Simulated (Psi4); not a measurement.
Property calculation, with input and output: BH2F

- system: BH2F
- method: BHandH/DZVP, UKS (Psi4 1.11)

The geometry comes from this level: PBE0-D4/def2-TZVP.

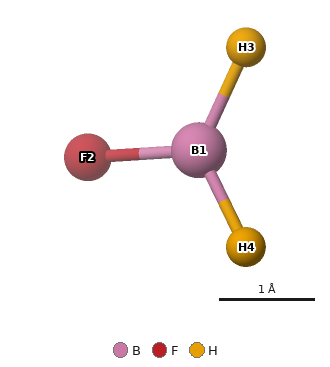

Figure 1. The structure as given in the input (ball-and-stick view, seen at a tilt; atoms are numbered from 1 in the order of the input). Bond lengths as drawn: B–F 1.32 Å and B–H 1.20 Å.

**Input file (calc.py)**
```python
import psi4

psi4.set_memory(1600000000)
psi4.set_num_threads(1)
psi4.set_output_file('bfh2.out', False)

geom = psi4.geometry("""
0 1
B     -0.027300    -0.004000    -0.030800
F      1.061200    -0.296700     0.649900
H     -1.012500    -0.649100     0.186200
H      0.034200     0.889600    -0.825600
no_reorient
no_com
""")

psi4.set_options({
    'basis': 'DZVP',
    'reference': 'uks',
    'scf_type': 'pk',
    'ints_tolerance': 1e-10,
})

e_tot, wfn = psi4.energy('bhandh', molecule=geom, return_wfn=True)
psi4.oeprop(wfn, 'ESP_AT_NUCLEI', 'MAYER_INDICES', 'NO_OCCUPATIONS', title='BHANDH')
print(f'total energy {e_tot:.8f} hartree = {e_tot * 27.211386:.5f} eV')
```

Run as:
```bash
python calc.py
```

**Log**
```
Psi4 1.11 release

   => Loading Basis Set <=

    Name: DZVP
    Role: ORBITAL
    Keyword: BASIS

         ---------------------------------------------------------
                                   SCF
                              UKS Reference
                        1 Threads,   1525 MiB Core
         ---------------------------------------------------------

  ==> Geometry <==

    Molecular point group: c1
    Full point group: C1

    Geometry (in Angstrom), charge = 0, multiplicity = 1:

       Center              X                  Y                   Z               Mass
    ------------   -----------------  -----------------  -----------------  -----------------
         B           -0.027300000000    -0.004000000000    -0.030800000000    11.009305360000
         F            1.061200000000    -0.296700000000     0.649900000000    18.998403162730
         H           -1.012500000000    -0.649100000000     0.186200000000     1.007825032230
         H            0.034200000000     0.889600000000    -0.825600000000     1.007825032230

  Running in c1 symmetry.

  Rotational constants: A =      7.44035  B =      0.52965  C =      0.49458 [cm^-1]
  Rotational constants: A = 223055.98825  B =  15878.44391  C =  14827.28245 [MHz]
  Nuclear repulsion =   27.175758468175221

  Charge       = 0
  Multiplicity = 1
  Electrons    = 16
  Nalpha       = 8
  Nbeta        = 8

  ==> Algorithm <==

  SCF Algorithm Type is PK.
  DIIS enabled.
  MOM disabled.
  Fractional occupation disabled.
  Guess Type is SAD.
  Energy threshold   = 1.00e-06
  Density threshold  = 1.00e-06
  Integral threshold = 1.00e-10

  ==> Primary Basis <==

  Basis Set: DZVP
    Blend: DZVP
    Number of shells: 16
    Number of basis functions: 32
    Number of Cartesian functions: 34
    Spherical Harmonics?: true
    Max angular momentum: 2

  ==> DFT Potential <==

   => LibXC <=

    Version 7.1.2

   => Composite Functional: BHANDH <=

    BHandH Hyb-GGA Exchange-Correlation Functional

    Defined through Gaussian implementation.

    Deriv               =              1
    GGA                 =           TRUE
    Meta                =          FALSE

    Exchange Hybrid     =           TRUE
    MP2 Hybrid          =          FALSE

   => Exchange Functionals <=

    0.5000   Slater exchange

   => Exact (HF) Exchange <=

    0.5000               HF

   => Correlation Functionals <=

    1.0000   Lee, Yang & Parr

   => LibXC Density Thresholds  <==

    XC_HYB_GGA_XC_BHANDH:  1.00E-15

   => Molecular Quadrature <=

    Radial Scheme          =       TREUTLER
    Pruning Scheme         =           NONE
    Nuclear Scheme         =       TREUTLER

    Blocking Scheme        =         OCTREE
    BS radius alpha        =              1
    Pruning alpha          =              1
    Radial Points          =             75
    Spherical Points       =            302
    Total Points           =          88029
    Total Blocks           =            704
    Max Points             =            256
    Max Functions          =             32
    Weights Tolerance      =       1.00E-15

  ==> Integral Setup <==

  Using in-core PK algorithm.
   Calculation information:
      Number of atoms:                   4
      Number of AO shells:              16
      Number of primitives:             40
      Number of atomic orbitals:        34
      Number of basis functions:        32

      Integral cutoff                 1.00e-10
      Number of threads:                 1

  Performing in-core PK
  Using 279312 doubles for integral storage.
  We computed 9316 shell quartets total.
  Whereas there are 9316 unique shell quartets.

  ==> DiskJK: Disk-Based J/K Matrices <==

    J tasked:                  Yes
    K tasked:                  Yes
    wK tasked:                  No
    Memory [MiB]:             1064
    Schwarz Cutoff:          1E-10

  Cached 100.0% of DFT collocation blocks in 0.078 [GiB].

  Minimum eigenvalue in the overlap matrix is 2.9998236367E-02.
  Reciprocal condition number of the overlap matrix is 7.8659153637E-03.
    Using symmetric orthogonalization.

  ==> Pre-Iterations <==

  SCF Guess: Superposition of Atomic Densities via on-the-fly atomic UHF (no occupation information).

   -------------------------
    Irrep   Nso     Nmo
   -------------------------
     A         32      32
   -------------------------
    Total      32      32
   -------------------------

  ==> Iterations <==

                        Total Energy        Delta E     RMS |[F,P]|

   @UKS iter SAD:  -124.54507445033346   -1.24545e+02   0.00000e+00
   @UKS iter   1:  -125.14309623013796   -5.98022e-01   8.31019e-03 DIIS/ADIIS
   @UKS iter   2:  -125.14108270108149    2.01353e-03   9.38524e-03 DIIS/ADIIS
   @UKS iter   3:  -125.17063377713427   -2.95511e-02   6.36926e-04 DIIS/ADIIS
   @UKS iter   4:  -125.17083776829952   -2.03991e-04   8.60751e-05 DIIS
   @UKS iter   5:  -125.17084166342809   -3.89513e-06   8.88509e-06 DIIS
   @UKS iter   6:  -125.17084171090990   -4.74818e-08   1.00031e-06 DIIS
   @UKS iter   7:  -125.17084171167191   -7.62014e-10   1.73338e-07 DIIS
  Energy and wave function converged.

  ==> Post-Iterations <==

   Electrons on quadrature grid:
      Nalpha   =    7.9999965987 ; deviation = -3.401e-06
      Nbeta    =    7.9999965987 ; deviation = -3.401e-06
      Ntotal   =   15.9999931973 ; deviation = -6.803e-06

   @Spin Contamination Metric:  -1.243449788E-14
   @S^2 Expected:                0.000000000E+00
   @S^2 Observed:               -1.243449788E-14
   @S   Expected:                0.000000000E+00
   @S   Observed:                0.000000000E+00

    Orbital Energies [Eh]
    ---------------------

    Alpha Occupied:

       1A    -25.197652     2A     -7.089516     3A     -1.375622
       4A     -0.663341     5A     -0.575259     6A     -0.553384
       7A     -0.521638     8A     -0.390452

    Alpha Virtual:

       9A     -0.004852    10A      0.108551    11A      0.150651
      12A      0.210250    13A      0.244018    14A      0.290877
      15A      0.369755    16A      0.492489    17A      0.776598
      18A      0.833361    19A      0.841658    20A      0.844467
      21A      0.856943    22A      0.937960    23A      1.005833
      24A      1.276928    25A      1.555695    26A      1.639407
      27A      1.924440    28A      2.372856    29A      2.415893
      30A      2.680313    31A      2.725397    32A      3.089963

    Beta Occupied:

       1A    -25.197652     2A     -7.089516     3A     -1.375622
       4A     -0.663341     5A     -0.575259     6A     -0.553384
       7A     -0.521638     8A     -0.390452

    Beta Virtual:

       9A     -0.004852    10A      0.108551    11A      0.150651
      12A      0.210250    13A      0.244018    14A      0.290877
      15A      0.369755    16A      0.492489    17A      0.776598
      18A      0.833361    19A      0.841658    20A      0.844467
      21A      0.856943    22A      0.937960    23A      1.005833
      24A      1.276928    25A      1.555695    26A      1.639407
      27A      1.924440    28A      2.372856    29A      2.415893
      30A      2.680313    31A      2.725397    32A      3.089963

    Final Occupation by Irrep:
              A
    DOCC [     8 ]
    SOCC [     0 ]
    NA   [     8 ]
    NB   [     8 ]

  @UKS Final Energy:  -125.17084171167191

   => Energetics <=

    Nuclear Repulsion Energy =             27.1757584681752213
    One-Electron Energy =                -227.1612756257178489
    Two-Electron Energy =                  81.9569344063161083
    DFT Exchange-Correlation Energy =      -7.1422589604453890
    Empirical Dispersion Energy =           0.0000000000000000
    VV10 Nonlocal Energy =                  0.0000000000000000
    Total Energy =                       -125.1708417116719119

  UHF NO Occupations:
  HONO-2 :    6  A 2.0000000
  HONO-1 :    7  A 2.0000000
  HONO-0 :    8  A 2.0000000
  LUNO+0 :    9  A 0.0000000
  LUNO+1 :   10  A 0.0000000
  LUNO+2 :   11  A 0.0000000
  LUNO+3 :   12  A 0.0000000

Computation Completed

Properties will be evaluated at   0.000000,   0.000000,   0.000000 [a0]

Properties computed using the SCF density matrix

 Multipole Moments:

 ------------------------------------------------------------------------------------
     Multipole            Electronic (a.u.)      Nuclear  (a.u.)        Total (a.u.)
 ------------------------------------------------------------------------------------

 L = 1.  Multiply by 2.5417464519 to convert [e a0] to [Debye]
 Dipole X            :        -16.2538034           15.9417296           -0.3120739
 Dipole Y            :          4.7133064           -4.6294511            0.0838553
 Dipole Z            :         -9.7489738            9.5538884           -0.1950854
 Magnitude           :                                                    0.3774654

 ------------------------------------------------------------------------------------

	total time  =          1 seconds =       0.02 minutes

Properties will be evaluated at   0.000000,   0.000000,   0.000000 [a0]

Properties computed using the BHANDH density matrix

 Electrostatic potentials at the nuclear coordinates:
 ---------------------------------------------
   Center     Electrostatic Potential (a.u.)
 ---------------------------------------------
    1  B           -11.308892269870
    2  F           -26.496476693776
    3  H            -1.115750673392
    4  H            -1.115761381523
 ---------------------------------------------

  Mayer Bond Indices:

  Total Bond Index:
  Irrep: 1 Size: 4 x 4

                 1                   2                   3                   4

    1     0.00000000000000     1.25057739733719     0.97685569892734     0.97687003570428
    2     1.25057739733719     0.00000000000000    -0.00023264482156    -0.00023810192117
    3     0.97685569892734    -0.00023264482156     0.00000000000000    -0.00468902065801
    4     0.97687003570428    -0.00023810192117    -0.00468902065801     0.00000000000000

  Alpha Contribution:
  Irrep: 1 Size: 4 x 4

                 1                   2                   3                   4

    1     0.00000000000000     0.62528869866860     0.48842784946367     0.48843501785214
    2     0.62528869866860     0.00000000000000    -0.00011632241078    -0.00011905096059
    3     0.48842784946367    -0.00011632241078     0.00000000000000    -0.00234451032901
    4     0.48843501785214    -0.00011905096059    -0.00234451032901     0.00000000000000

  Beta Contribution:
  Irrep: 1 Size: 4 x 4

                 1                   2                   3                   4

    1     0.00000000000000     0.62528869866860     0.48842784946367     0.48843501785214
    2     0.62528869866860     0.00000000000000    -0.00011632241078    -0.00011905096059
    3     0.48842784946367    -0.00011632241078     0.00000000000000    -0.00234451032901
    4     0.48843501785214    -0.00011905096059    -0.00234451032901     0.00000000000000

  Atomic Valences:

 #  #
 Irrep: 1
      1:    3.204303131968815
      2:    1.250106650594465
      3:    0.971934033447771
      4:    0.971942913125101

  Natural Orbital Occupations:

  Alpha Occupations:
  HONO-2 :    6  A    1.000
  HONO-1 :    7  A    1.000
  HONO-0 :    8  A    1.000
  LUNO+0 :    9  A    0.000
  LUNO+1 :   10  A    0.000
  LUNO+2 :   11  A    0.000
  LUNO+3 :   12  A    0.000

  Beta Occupations:
  HONO-2 :    6  A    1.000
  HONO-1 :    7  A    1.000
  HONO-0 :    8  A    1.000
  LUNO+0 :    9  A    0.000
  LUNO+1 :   10  A    0.000
  LUNO+2 :   11  A    0.000
  LUNO+3 :   12  A    0.000

  Total Occupations:
  HONO-2 :    6  A    2.000
  HONO-1 :    7  A    2.000
  HONO-0 :    8  A    2.000
  LUNO+0 :    9  A    0.000
  LUNO+1 :   10  A    0.000
  LUNO+2 :   11  A    0.000
  LUNO+3 :   12  A    0.000
```

**Standard output**
```
total energy -125.17084171 hartree = -3406.07209 eV
```

**Key numbers**

| quantity | value |
| --- | --- |
| outcome | converged |
| total energy | −125.170842 hartree |
| basis functions | 32 |
| HOMO | −10.62 eV |
| LUMO | −0.13 eV |
| dipole moment | 0.96 D |
| hardware | 1 thread of INTEL XEON PLATINUM @ 2.30GHz (Emerald Rapids), 24 GiB of memory available, shared host |
| wall time | 1.8 s |
| peak memory | 0.28 GiB |

**Notes**

Settings chosen away from the usual ones: ints_tolerance set to 1e-10.
